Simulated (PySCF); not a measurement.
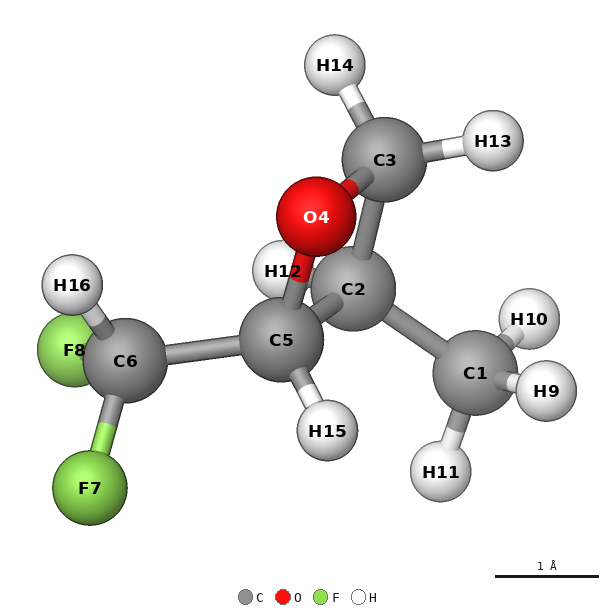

Atoms carry their numbers in the input. Geometry: an image of a reaction path computed with GFN2-xTB, not a minimum.

> Describe the coordination of atom 1.

C1 has 4 neighbours (C2 at 1.52, H9 at 1.09, H10 at 1.09, H11 at 1.09 Å); the arrangement is tetrahedral.

> Describe the coordination of atom 6.

C6 has 4 neighbours (C5 at 1.53, F7 at 1.35, F8 at 1.36, H16 at 1.10 Å); the arrangement is tetrahedral.

> How are the neighbours of atom 4 arranged?

O4 has 2 neighbours (C3 at 1.43, C5 at 1.43 Å); the arrangement is bent.

> What is the dihedral angle C5–C2–C3–O4?

1° in size, that is syn (eclipsed).

Timing: the PBE0/pcSseg-1 NMR shielding run behind this (16 atoms in its input) took 22 s of wall time on one thread of Intel Xeon Platinum 8375C, with a peak memory of 0.87 GiB. The host was shared with other jobs.
